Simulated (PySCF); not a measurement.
# C₂HF₅O₃S: NMR shifts and electronic excitations in gas and solvents

Aim: compute the NMR shifts and electronic excitations of C₂HF₅O₃S (`O=S(=O)(O)C(F)(F)C(F)(F)F`), and see what a dielectric continuum does where one was used.

Computed with PySCF 2.14.0, with density-fitted response routines of our own, on a single molecule, in the gas phase or a continuum. Atoms count from 0, in the outputs and in this text.

## (1) Starting geometry

12 atoms, charge 0, multiplicity 1; geometry from: GFN2-xTB. The atoms were then displaced at random by about 0.01 Å, so the start is not that level's minimum.

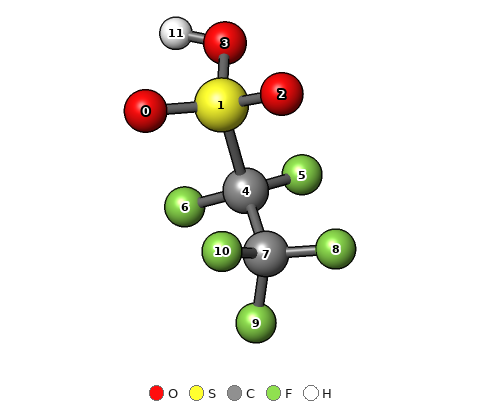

As it starts; oxygen red, sulfur yellow, carbon grey, fluorine green, hydrogen white, atoms numbered.

## (2) Relaxing the molecule at PBE0-D3(BJ)/def2-SVP

Job settings and geometry (Å):

```
{"job": {"xc": "PBE0", "basis": "def2-SVP", "d3": "d3bj", "grid": 1, "shake": 0.01, "kind": "geom"}, "charge": 0, "multiplicity": 1}
O      1.114370    -1.008450     1.686350
S      1.126920    -0.562400     0.329030
O      1.107750    -1.472320    -0.751960
O      2.335150     0.484800     0.142750
C     -0.320110     0.600430     0.053770
F     -0.053290     1.409550    -0.978930
F     -0.405970     1.376630     1.158720
C     -1.571970    -0.211030    -0.178760
F     -1.658970    -0.601810    -1.419430
F     -2.709650     0.441290     0.122270
F     -1.565090    -1.308810     0.603140
H      2.640550     0.823840     0.988740
```

Command:

```console
$ OMP_NUM_THREADS=1 python probes_run.py task.json out
```

One launch serves the whole session: the jobs run in the order shown.

The program printed:

```text
step   0  E = -1198.14905633  max force = 0.047305
step   1  E = -1198.15520652  max force = 0.013674
step   2  E = -1198.15605179  max force = 0.004089
step   3  E = -1198.15626328  max force = 0.000823
step   4  E = -1198.15635972  max force = 0.001387
step   5  E = -1198.15644881  max force = 0.003964
step   6  E = -1198.15648905  max force = 0.001748
step   7  E = -1198.15650124  max force = 0.000270
optimisation converged
```

It took 3.2 min on 1 thread of Arm Neoverse N1, shared host; peak memory 0.67 GiB.

Along the way:

```tsv
step	energy from step 0 (eV)	largest force component (eV/Å)
0	0.0000	2.4325
1	-0.1674	0.7031
2	-0.1904	0.2103
3	-0.1961	0.0423
4	-0.1987	0.0713
5	-0.2012	0.2038
6	-0.2023	0.0899
7	-0.2026	0.0139
```

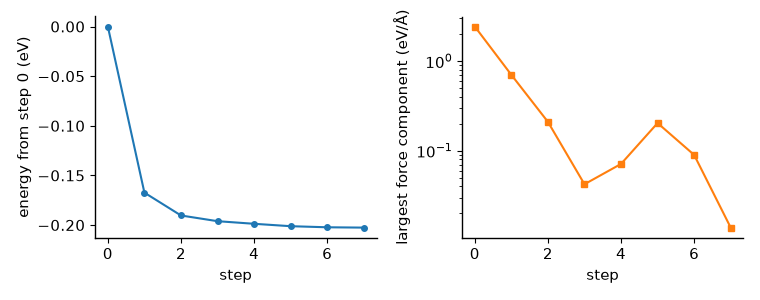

Energy and force, step by step.

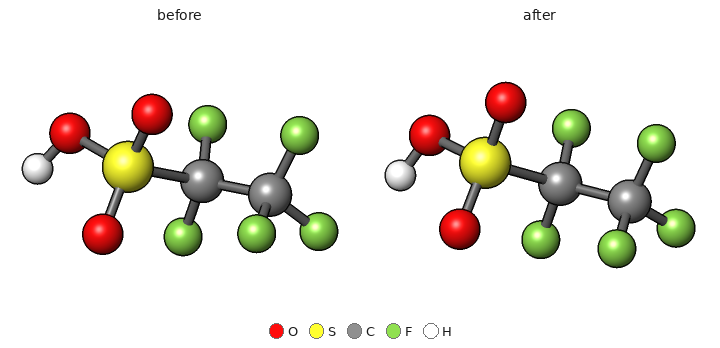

Before and after, at one scale.

Close pairs (by a distance rule), those that changed most:

```tsv
bond	before (Å)	after (Å)	change (Å)
C4–C7	1.510	1.545	+0.036
C7–F10	1.348	1.323	-0.024
S1–O2	1.413	1.437	+0.024
C7–F9	1.346	1.324	-0.021
C4–F6	1.353	1.333	-0.020
S1–C4	1.877	1.859	-0.017
O0–S1	1.429	1.444	+0.015
C7–F8	1.304	1.319	+0.015
```

The final coordinates are the input of the step that follows.

```tsv
at the end point	value
point group (found at 0.08 Å tolerance)	C1
rotational constants (GHz, main isotopes)	1.595, 0.835, 0.791
dipole moment (D)	2.62
```

## (3) Shielding tensors: PBE0/pcSseg-1 in acetone

Job settings and geometry (Å):

```
{"job": {"kind": "nmr", "xc": "PBE0", "basis": "pcSseg-1", "solvent": "acetone", "pop": true}, "charge": 0, "multiplicity": 1}
O      1.194322    -1.074041     1.574895
S      1.192185    -0.538298     0.233923
O      1.285460    -1.329932    -0.961557
O      2.311398     0.614792     0.137963
C     -0.312990     0.541084     0.071354
F     -0.152016     1.334544    -0.980696
F     -0.392233     1.274938     1.181603
C     -1.618667    -0.267580    -0.101109
F     -1.659281    -0.815478    -1.300099
F     -2.651397     0.549353     0.039164
F     -1.688094    -1.215855     0.819375
H      2.531533     0.897380     1.040819
```

Method: GIAO PBE0/pcSseg-1 NMR shielding, non-relativistic, IEF-PCM acetone.

The program printed:

```text
coarse grid: 13104 points
cycle   1  E = -1198.2186259322  dE =  2.900e+00  |g| = 1.652e+00  |ddm| = 3.532e+00
cycle   2  E = -1197.0800300917  dE =  1.139e+00  |g| = 3.082e+00  |ddm| = 2.930e+00
cycle   3  E = -1198.6844045673  dE = -1.604e+00  |g| = 2.081e-01  |ddm| = 2.072e+00
cycle   4  E = -1198.6882055128  dE = -3.801e-03  |g| = 1.579e-01  |ddm| = 2.317e-01
cycle   5  E = -1198.6923186203  dE = -4.113e-03  |g| = 2.939e-02  |ddm| = 1.049e-01
cycle   6  E = -1198.6924753795  dE = -1.568e-04  |g| = 7.981e-03  |ddm| = 2.515e-02
cycle   7  E = -1198.6924862832  dE = -1.090e-05  |g| = 1.918e-03  |ddm| = 4.988e-03
cycle   8  E = -1198.6924867547  dE = -4.715e-07  |g| = 5.585e-04  |ddm| = 1.289e-03
final grid: 131184 points
cycle   9  E = -1198.8206629657  dE = -5.323e-05  |g| = 9.744e-03  |ddm| = 2.435e-02
cycle  10  E = -1198.8206437168  dE =  1.925e-05  |g| = 1.441e-02  |ddm| = 1.600e-02
cycle  11  E = -1198.8206790892  dE = -3.537e-05  |g| = 1.523e-03  |ddm| = 9.567e-03
cycle  12  E = -1198.8206794910  dE = -4.018e-07  |g| = 3.695e-04  |ddm| = 1.445e-03
cycle  13  E = -1198.8206795096  dE = -1.863e-08  |g| = 1.873e-04  |ddm| = 3.340e-04
cycle  14  E = -1198.8206795154  dE = -5.796e-09  |g| = 3.215e-05  |ddm| = 1.279e-04
cycle  15  E = -1198.8206795156  dE = -1.596e-10  |g| = 1.076e-05  |ddm| = 2.662e-05
converged SCF energy = -1198.8206795156

GIAO shielding tensors (ppm)
atom      isotropic    diamagn.    paramagn.     s11        s22        s33       span
  0 O       95.759     399.562    -303.803     52.053    107.982    127.243     75.190
  1 S      181.953    1050.567    -868.614     24.581    137.718    383.558    358.977
  2 O      113.468     399.417    -285.949     78.778    126.506    135.119     56.341
  3 O      132.265     393.048    -260.783     43.762     67.813    285.218    241.456
  4 C       66.584     248.312    -181.728     54.325     70.126     75.302     20.976
  5 F      306.299     473.269    -166.971    234.763    330.505    353.628    118.866
  6 F      305.767     473.264    -167.497    231.004    330.312    355.985    124.981
  7 C       61.825     243.742    -181.917     49.019     66.339     70.117     21.098
  8 F      267.267     472.550    -205.283    198.087    267.992    335.721    137.634
  9 F      269.729     469.486    -199.758    199.363    261.903    347.920    148.557
 10 F      267.320     473.345    -206.025    200.593    265.198    336.169    135.577
 11 H       24.991      28.514      -3.523     19.246     20.697     35.032     15.786
```

Run time: 58 s. Hardware: 1 thread of Arm Neoverse N1, shared host; peak memory 1 GiB.

The references, computed at this level on geometries of the same kind, shield at (ppm): ¹H TMS 31.24, ¹³C TMS 185.4, ¹⁹F CFCl3 180.4, ¹⁷O H2O 342.8, ³³S CS2 495. Their shielding less the atom's gives the shift. The references are single molecules in the same continuum, so shifts against H2O, NH3, PH3, H3PO4 or CFCl3 are not on the usual liquid scales and can be off by tens of ppm. Atoms listed in one row are averaged.

```tsv
atoms	environment	σ (ppm)	δ (ppm)
C7	CF3 carbon	61.8	123.6
C4	fully substituted sp3 carbon bonded to 2 F and S	66.6	118.8
H11	hydrogen on an oxygen bonded to S	24.99	6.25
O0, O2	S=O oxygen	104.6	238.1
O3	oxygen bonded to S, H	132.3	210.5
S1	sulfonyl sulfur	182	313
F8, F9, F10	fluorine of a CF3 group	268.1	-87.7
F5, F6	fluorine of a CF2 group	306.0	-125.6
```

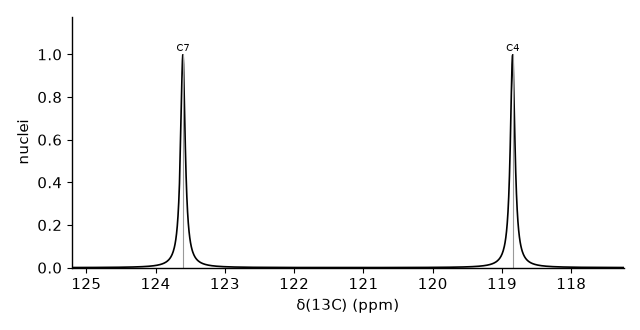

¹³C lines at the computed shifts, without couplings. Lines are broadened to a width of 0.08 ppm (Lorentzian).

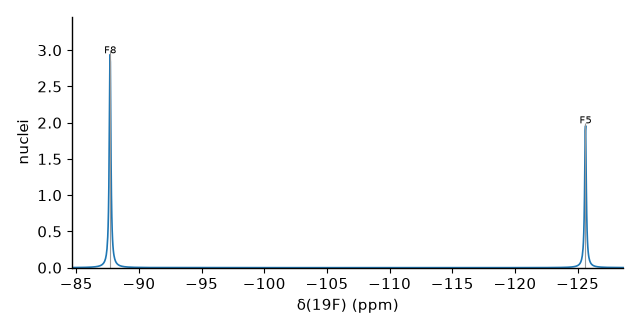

¹⁹F lines at the computed shifts, without couplings. Lines are broadened to a width of 0.15 ppm (Lorentzian).

Charges from the same density, by scheme (e):

```tsv
atoms	Mulliken	IAO	Hirshfeld	ESP fit
O0, O2	-0.51	-0.84	-0.30	-0.47
S1	1.24	2.11	0.53	1.04
O3	-0.44	-0.71	-0.18	-0.52
C4	0.28	0.33	0.14	-0.02
F5, F6	-0.24	-0.25	-0.06	-0.07
C7	0.83	0.79	0.24	0.54
F8, F9, F10	-0.24	-0.26	-0.07	-0.15
```

Mulliken charges:

```tsv
atom	value (e)
O0	-0.51
S1	1.24
O2	-0.50
O3	-0.44
C4	0.28
F5	-0.24
F6	-0.25
C7	0.83
F8	-0.24
F9	-0.24
F10	-0.24
H11	0.31
```

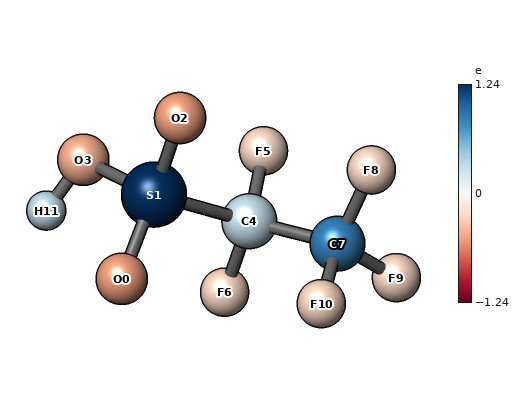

Mulliken charges, as colours on the atoms.

Mayer bond orders: O0–S1 1.77, S1–O2 1.80, S1–O3 0.97, S1–C4 0.76, C4–F5 0.98, C4–F6 0.97, C4–C7 0.86, C7–F8 1.04, C7–F9 1.03, C7–F10 1.03.

## (4) Nuclear shieldings: PBE0/pcSseg-1 in cyclohexane

Settings changed since step 3:

```diff
@@ -1,2 +1,2 @@
-{"job": {"kind": "nmr", "xc": "PBE0", "basis": "pcSseg-1", "solvent": "acetone", "pop": true}, "charge": 0, "multiplicity": 1}
+{"job": {"kind": "nmr", "xc": "PBE0", "basis": "pcSseg-1", "solvent": "cyclohexane", "pop": false}, "charge": 0, "multiplicity": 1}
 O      1.194322    -1.074041     1.574895
```

Level: GIAO PBE0/pcSseg-1 NMR shielding, non-relativistic, IEF-PCM cyclohexane.

The program printed:

```text
coarse grid: 13104 points
cycle   1  E = -1198.2021881713  dE =  2.916e+00  |g| = 1.666e+00  |ddm| = 3.532e+00
cycle   2  E = -1196.9608385896  dE =  1.241e+00  |g| = 3.181e+00  |ddm| = 3.059e+00
cycle   3  E = -1198.6740718210  dE = -1.713e+00  |g| = 2.447e-01  |ddm| = 2.199e+00
cycle   4  E = -1198.6798231623  dE = -5.751e-03  |g| = 1.768e-01  |ddm| = 2.721e-01
cycle   5  E = -1198.6849886672  dE = -5.166e-03  |g| = 3.341e-02  |ddm| = 1.217e-01
cycle   6  E = -1198.6851970328  dE = -2.084e-04  |g| = 8.684e-03  |ddm| = 2.941e-02
cycle   7  E = -1198.6852099218  dE = -1.289e-05  |g| = 2.237e-03  |ddm| = 5.651e-03
cycle   8  E = -1198.6852105583  dE = -6.365e-07  |g| = 7.959e-04  |ddm| = 1.601e-03
final grid: 131184 points
cycle   9  E = -1198.8134236604  dE = -5.275e-05  |g| = 9.920e-03  |ddm| = 2.462e-02
cycle  10  E = -1198.8134019017  dE =  2.176e-05  |g| = 1.498e-02  |ddm| = 1.677e-02
cycle  11  E = -1198.8134403457  dE = -3.844e-05  |g| = 1.678e-03  |ddm| = 1.024e-02
cycle  12  E = -1198.8134408282  dE = -4.825e-07  |g| = 4.589e-04  |ddm| = 1.576e-03
cycle  13  E = -1198.8134408582  dE = -3.000e-08  |g| = 2.092e-04  |ddm| = 4.083e-04
cycle  14  E = -1198.8134408656  dE = -7.410e-09  |g| = 4.478e-05  |ddm| = 1.544e-04
cycle  15  E = -1198.8134408659  dE = -2.970e-10  |g| = 1.828e-05  |ddm| = 3.891e-05
converged SCF energy = -1198.8134408659

GIAO shielding tensors (ppm)
atom      isotropic    diamagn.    paramagn.     s11        s22        s33       span
  0 O       91.362     399.202    -307.840     45.226    104.013    124.848     79.622
  1 S      183.517    1050.520    -867.003     21.987    132.601    395.963    373.975
  2 O      107.351     398.790    -291.439     72.360    121.722    127.970     55.610
  3 O      132.925     392.644    -259.719     47.986     66.403    284.386    236.400
  4 C       66.667     248.490    -181.824     54.524     69.976     75.500     20.976
  5 F      306.276     473.197    -166.922    234.000    331.482    353.344    119.344
  6 F      307.361     473.371    -166.011    232.863    332.322    356.897    124.034
  7 C       61.867     243.693    -181.826     48.882     66.597     70.122     21.240
  8 F      266.016     472.412    -206.396    196.857    266.419    334.771    137.914
  9 F      269.974     469.492    -199.518    199.944    262.001    347.977    148.034
 10 F      266.497     473.239    -206.742    199.808    264.156    335.528    135.720
 11 H       25.753      29.119      -3.367     20.107     21.578     35.572     15.464
```

Wall time 55 s (1 thread of Arm Neoverse N1, shared host); peak memory 0.98 GiB.

In short: δ C7 123.0, C4 118.2, O0 238.9, O3 205.4, H11 5.50 ppm (means over like atoms).

[end of part 1 of 2]
